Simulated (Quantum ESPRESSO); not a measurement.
# Gap and tunnelling decay at a withheld lattice constant: ZnS, zinc blende or diamond type

Method. Quantum ESPRESSO 7.5 (pw.x, pwcond.x with ikind = 0), PBE, GBRV ultrasoft, cubic crystals. κ is the slowest decay along [001] at mid-gap among three points across the current.

| a (Å) | gap on the mesh (eV) | κ (1/Å) |
| --- | --- | --- |
| 5.287 | 2.392 | 0.173 |
| 5.368 | 2.191 | 0.161 |
| 5.450 | 1.994 | 0.150 |
| 5.614 | 1.623 | 0.127 |

One more run was made and is withheld. What are gap and κ at a = 5.532 Å?

**Fit.** A line through the rows at 5.450 and 5.614 Å gives a gap of 1.994 + 0.500 × (1.623 − 1.994) = 1.81 eV and κ = 0.139 1/Å. The two-band model κ = 0.5123 √(m* E_g/4) needs m* = 0.172 at 5.450 Å; with that mass and the new gap, κ = 0.143 1/Å.

**Check.** The gap is 1.805 eV and κ = 0.138 1/Å. The line misses the gap by +0.004 eV and κ by +0.4 %; the two-band estimate misses κ by +3.5 %.

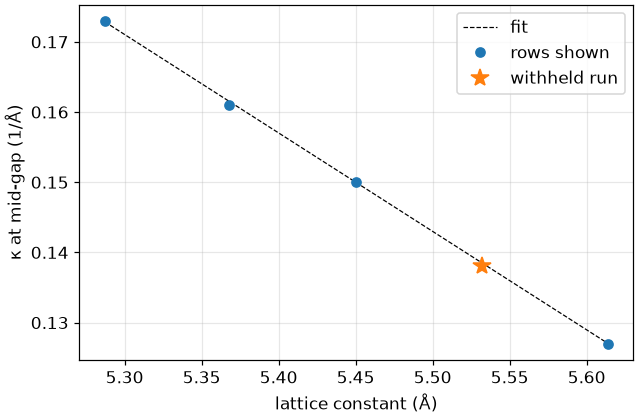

The rows shown, the fit and the withheld run.

Caveats: The structure type is imposed. Local and semilocal gaps and decay constants are too small; no spin-orbit coupling. For an indirect gap m* is a fitting number alone.

Measured cost of this study's runs, whether or not they are used above (PBE, ZnS, 4 atoms), all on 4 MPI ranks of Intel Xeon at 2.70GHz, shared host:

| program | run | k-mesh | cutoff | runs | wall time |
| --- | --- | --- | --- | --- | --- |
| Quantum ESPRESSO's pw.x | SCF | 6×6×6 | 40 Ry | 5 | 15 to 19 s each |
| Quantum ESPRESSO's pwcond.x | complex bands | – | – | 5 | 3.8 to 6.9 min each |

Each time is that of one step. Some steps read the files of earlier runs, which need not all be listed here.
